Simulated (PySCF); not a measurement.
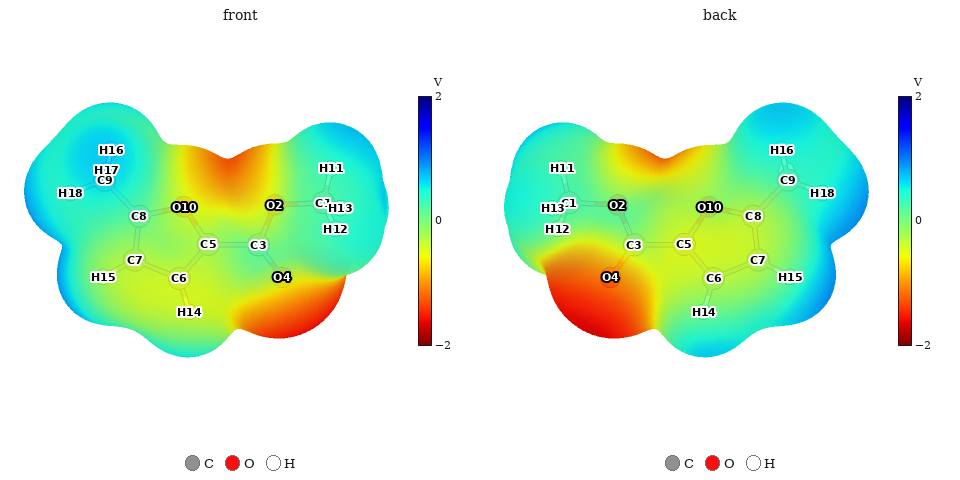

C₇H₈O₃ (SMILES COC(=O)c1ccc(C)o1). The molecular electrostatic potential painted on the density surface at 0.001 e/bohr³, seen from the front and from behind; red is negative and blue positive.

Geometry: GFN2-xTB.

The calculation used PBE0/pcSseg-1, SCF density, gas phase, non-relativistic in PySCF.

The calculation's input:

```
{"job": {"kind": "nmr", "xc": "PBE0", "basis": "pcSseg-1"}, "charge": 0, "multiplicity": 1}
C      3.388502     0.899163    -0.636386
O      1.993226     0.709384    -0.466608
C      1.628118    -0.466607     0.067776
O      2.409963    -1.328449     0.393891
C      0.179900    -0.581824     0.207512
C     -0.567342    -1.621710     0.707423
C     -1.911428    -1.216230     0.613557
C     -1.898128     0.040522     0.065847
C     -3.004627     0.972679    -0.270649
O     -0.637768     0.425497    -0.180656
H      3.508742     1.885665    -1.076520
H      3.899997     0.842675     0.327086
H      3.799605     0.130816    -1.295029
H     -0.182409    -2.545546     1.086322
H     -2.774991    -1.775115     0.910318
H     -2.990806     1.207440    -1.334115
H     -2.891277     1.907048     0.277408
H     -3.958036     0.520909    -0.015498
```

Run with:

```sh
OMP_NUM_THREADS=1 python probes_run.py task.json out
```

**Which sites attract a positive test charge, and which a negative one?**

A positive charge is drawn to the negative regions and a negative charge to the positive ones. The most negative region (about −1.6 V) lies over O4, the most positive (about +0.9 V) over H15 and H18. O4 is a likely acceptor of a hydrogen bond.

Timing: the PBE0/pcSseg-1 NMR shielding run behind this (18 atoms in its input) took 44 s of wall time on one thread of Arm Neoverse V1, with a peak memory of 0.93 GiB. The host was shared with other jobs, which can slow a run.
